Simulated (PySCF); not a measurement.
# Spin–spin coupling calculation of C2H10OSi2

The run: spin–spin coupling calculation of C2H10OSi2, SMILES C[SiH](C)O[SiH3]. Method and program: PW91/6-31++G** indirect spin-spin coupling, non-relativistic, gas phase (PySCF 2.14.0).

The geometry comes from this level: GFN2-xTB. Figures and captions count atoms from 1; the log counts them from 0 in places.

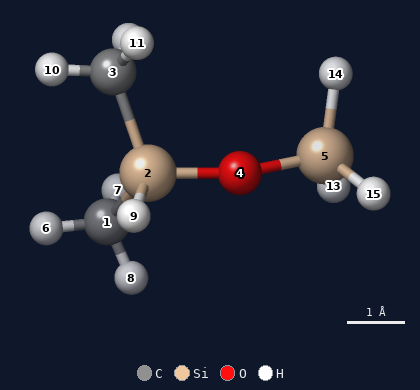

Fig. 1: The input geometry (ball-and-stick view, seen at a tilt; atoms are numbered from 1 in the order of the input). Bond lengths as drawn: C–H 1.09 Å, C–Si 1.90 Å, H–Si 1.46 to 1.47 Å and O–Si 1.62 to 1.63 Å.

### The input
```
{"job": {"kind": "j", "xc": "PW91", "basis": "6-31++G**"}, "charge": 0, "multiplicity": 1}
C     -1.693805    -1.038912    -0.433436
Si    -0.611419     0.119873     0.611983
C     -0.673072     1.890370    -0.072677
O      0.928109    -0.411595     0.581254
Si     2.406448    -0.805798     0.060374
H     -2.744333    -0.778681    -0.348406
H     -1.428523    -0.996719    -1.486807
H     -1.583985    -2.070414    -0.111963
H     -0.954105     0.059065     2.036550
H     -1.681755     2.290849    -0.048841
H     -0.040496     2.557179     0.505952
H     -0.327693     1.927410    -1.102756
H      2.269413    -1.878569    -0.925551
H      3.007412     0.383720    -0.543942
H      3.123392    -1.239787     1.256355
```

The first line tells a small driver script what to run in PySCF; the rest is the geometry in Å.

Run on 1 CPU thread, shared host.

Launched with:
```bash
OMP_NUM_THREADS=1 python <driver script> task.json out
```

### Log
```
coarse grid: 12712 points
cycle   1  E = -736.2499711062  dE =  2.566e-01  |g| = 1.015e+00  |ddm| = 3.895e+00
cycle   2  E = -735.3779902081  dE =  8.720e-01  |g| = 2.218e+00  |ddm| = 1.834e+01
cycle   3  E = -736.4448950969  dE = -1.067e+00  |g| = 3.416e-01  |ddm| = 1.683e+01
cycle   4  E = -736.4705157740  dE = -2.562e-02  |g| = 1.124e-01  |ddm| = 7.824e-01
cycle   5  E = -736.4735762544  dE = -3.060e-03  |g| = 2.192e-02  |ddm| = 2.560e-01
cycle   6  E = -736.4737374048  dE = -1.612e-04  |g| = 4.738e-03  |ddm| = 8.385e-02
cycle   7  E = -736.4737436242  dE = -6.219e-06  |g| = 7.502e-04  |ddm| = 1.364e-02
final grid: 111200 points
cycle   8  E = -736.3927848255  dE = -1.410e-05  |g| = 1.125e-02  |ddm| = 1.333e-01
cycle   9  E = -736.3927197687  dE =  6.506e-05  |g| = 1.999e-02  |ddm| = 4.158e-02
cycle  10  E = -736.3928149814  dE = -9.521e-05  |g| = 2.719e-03  |ddm| = 3.522e-02
cycle  11  E = -736.3928165150  dE = -1.534e-06  |g| = 2.054e-04  |ddm| = 7.849e-03
cycle  12  E = -736.3928165295  dE = -1.449e-08  |g| = 4.027e-05  |ddm| = 1.207e-03
cycle  13  E = -736.3928165300  dE = -4.898e-10  |g| = 7.889e-06  |ddm| = 1.334e-04
```

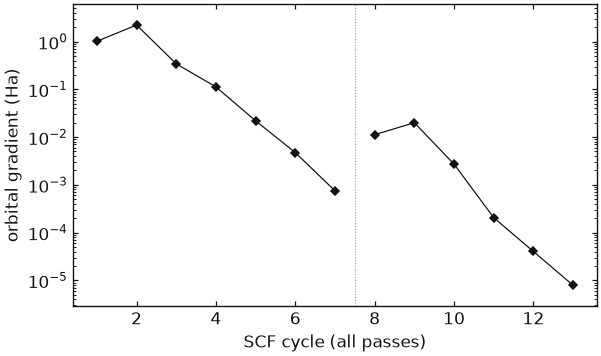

Fig. 2: Convergence of the self-consistent field: orbital gradient against the SCF cycle. The dotted line marks the change from a coarse to the final integration grid. The first 7 cycles use a coarse grid, the final grid takes over at cycle 8, and the field converges after 13 cycles in all.

```
converged SCF energy = -736.3928165300

Indirect spin-spin couplings (Hz)
  i      j    bonds     total        FC       PSO       DSO        SD
  0 C    1 Si   1    -51.025   -51.760     1.824    -0.096    -0.992
  0 C    2 C    2      5.031     5.199    -0.148    -0.019         -
  0 C    3 O    2     -1.457    -1.657     0.197     0.003         -
  0 C    4 Si   3      0.111     0.084    -0.007     0.029     0.005
  0 C    5 H    1    131.216   129.004     1.552     0.661         -
  0 C    6 H    1    134.397   132.199     1.513     0.685         -
  0 C    7 H    1    133.789   131.625     1.491     0.673         -
  0 C    8 H    2     10.366    10.647    -0.040    -0.240         -
  0 C    9 H    3     -0.448    -0.430     0.014    -0.032         -
  0 C   10 H    3      4.541     4.773     0.163    -0.395         -
  0 C   11 H    3      0.179     0.198    -0.003    -0.017         -
  1 Si   2 C    1    -50.709   -51.439     1.820    -0.096    -0.994
  1 Si   3 O    1     -5.829    -1.670    -4.470     0.077     0.234
  1 Si   4 Si   2     -1.878    -1.947    -0.158    -0.060     0.286
  1 Si   5 H    2      1.180     1.248     0.064     0.064    -0.196
  1 Si   6 H    2      5.885     5.691     0.266     0.063    -0.135
  1 Si   7 H    2      5.838     5.646     0.278     0.064    -0.149
  1 Si   8 H    1   -189.423  -189.648     1.165    -0.406    -0.534
  1 Si   9 H    2      1.158     1.228     0.061     0.066    -0.197
  1 Si  10 H    2      5.787     5.580     0.289     0.064    -0.147
  1 Si  11 H    2      5.950     5.773     0.255     0.059    -0.137
  1 Si  12 H    3      0.106    -0.010    -0.022     0.168    -0.029
  1 Si  13 H    3      0.148     0.032    -0.018     0.161    -0.027
  1 Si  14 H    3     -2.583    -2.696    -0.082     0.253    -0.059
  2 C    3 O    2     -1.270    -1.480     0.207     0.003         -
  2 C    4 Si   3      0.088     0.061    -0.005     0.027     0.005
  2 C    5 H    3     -0.493    -0.464     0.023    -0.052         -
  2 C    6 H    3      0.341     0.351    -0.010     0.001         -
  2 C    7 H    3      4.393     4.625     0.163    -0.395         -
  2 C    8 H    2     10.316    10.599    -0.039    -0.244         -
  2 C    9 H    1    131.624   129.418     1.545     0.661         -
  2 C   10 H    1    133.623   131.457     1.493     0.673         -
  2 C   11 H    1    134.226   132.022     1.514     0.689         -
  3 O    4 Si   1     -2.965     1.331    -4.616     0.062     0.258
  3 O    5 H    3     -3.797    -4.005    -0.014     0.222         -
  3 O    6 H    3      0.150     0.160    -0.008    -0.002         -
  3 O    7 H    3     -0.118    -0.076    -0.002    -0.040         -
  3 O    8 H    2    -10.249   -10.332     0.049     0.034         -
  3 O    9 H    3     -3.656    -3.864    -0.015     0.223         -
  3 O   10 H    3      0.017     0.052    -0.009    -0.026         -
  3 O   11 H    3      0.005     0.024    -0.002    -0.017         -
  3 O   12 H    2     -4.570    -4.608    -0.075     0.113         -
  3 O   13 H    2     -4.366    -4.405    -0.074     0.113         -
  3 O   14 H    2     -8.294    -8.317    -0.057     0.080         -
  4 Si   8 H    3     -2.658    -2.767    -0.095     0.270    -0.066
  4 Si  12 H    1   -180.754  -180.875     0.936    -0.264    -0.551
  4 Si  13 H    1   -180.032  -180.148     0.930    -0.264    -0.550
  4 Si  14 H    1   -190.121  -190.327     1.038    -0.257    -0.576
  5 H    6 H    2    -15.093   -14.956     2.300    -2.436         -
  5 H    7 H    2    -15.107   -14.955     2.319    -2.471         -
  5 H    8 H    3     -0.674    -0.403     0.208    -0.479         -
  5 H    9 H    4      0.738     0.506    -0.343     0.574         -
  5 H   10 H    4     -0.700    -0.149     0.739    -1.289         -
  5 H   12 H    5     -0.334    -0.087     0.494    -0.741         -
  5 H   13 H    5     -0.489     0.005     0.513    -1.007         -
  5 H   14 H    5     -0.523     0.020     0.534    -1.078         -
  6 H    7 H    2    -14.661   -14.547     2.250    -2.364         -
  6 H    8 H    3      6.042     7.411     0.976    -2.345         -
  6 H   10 H    4     -0.627    -0.112     0.744    -1.259         -
  6 H   11 H    4      0.358     0.005    -0.491     0.845         -
  6 H   12 H    5      0.367     0.018    -0.314     0.663         -
  6 H   13 H    5     -0.218    -0.013     0.072    -0.277         -
  6 H   14 H    5     -0.609    -0.018     0.380    -0.972         -
  7 H    8 H    3      0.003     0.264     0.189    -0.450         -
  7 H    9 H    4     -0.570    -0.017     0.757    -1.309         -
  7 H   10 H    4      1.523     2.302     0.873    -1.651         -
  7 H   11 H    4     -0.681    -0.170     0.721    -1.232         -
  7 H   12 H    5      0.254    -0.023    -0.222     0.499         -
  7 H   13 H    5     -0.553    -0.002     0.396    -0.947         -
  7 H   14 H    5     -0.333    -0.020     0.171    -0.484         -
  8 H    9 H    3     -0.958    -0.620     0.257    -0.595         -
  8 H   10 H    3      0.334     0.554     0.152    -0.372         -
  8 H   11 H    3      5.808     7.184     0.972    -2.347         -
  8 H   12 H    4     -0.541     0.234     0.514    -1.290         -
  8 H   13 H    4     -0.579     0.158     0.490    -1.227         -
  8 H   14 H    4     -0.201    -0.004     0.219    -0.416         -
  9 H   10 H    2    -15.050   -14.893     2.319    -2.476         -
  9 H   11 H    2    -15.080   -14.947     2.298    -2.430         -
  9 H   12 H    5     -0.473     0.002     0.504    -0.980         -
  9 H   13 H    5     -0.315    -0.084     0.495    -0.726         -
  9 H   14 H    5     -0.556     0.004     0.545    -1.105         -
 10 H   11 H    2    -14.651   -14.544     2.249    -2.356         -
 10 H   12 H    5     -0.545    -0.004     0.395    -0.935         -
 10 H   13 H    5      0.280    -0.023    -0.234     0.537         -
 10 H   14 H    5     -0.358    -0.023     0.187    -0.522         -
 11 H   12 H    5     -0.183    -0.017     0.024    -0.190         -
 11 H   13 H    5      0.436     0.034    -0.371     0.773         -
 11 H   14 H    5     -0.632    -0.021     0.370    -0.981         -
 12 H   13 H    2      9.682    11.303     0.517    -2.137         -
 12 H   14 H    2      9.624    11.362     0.553    -2.291         -
 13 H   14 H    2      9.467    11.198     0.550    -2.280         -
```

### Key numbers

```json
{"quantity": "outcome", "value": "converged"}
{"quantity": "total energy", "value": "−736.392817 hartree"}
{"quantity": "HOMO", "value": "−6.80 eV"}
{"quantity": "LUMO", "value": "−0.92 eV"}
{"quantity": "dipole moment", "value": "0.90 D"}
{"quantity": "wall time", "value": "22 s"}
{"quantity": "peak memory", "value": "0.52 GiB"}
```

### Remarks

Settings chosen away from the usual ones: PW91/6-31++G**.

Hardware used: one thread of Arm Neoverse V2. The machine was shared with other jobs.
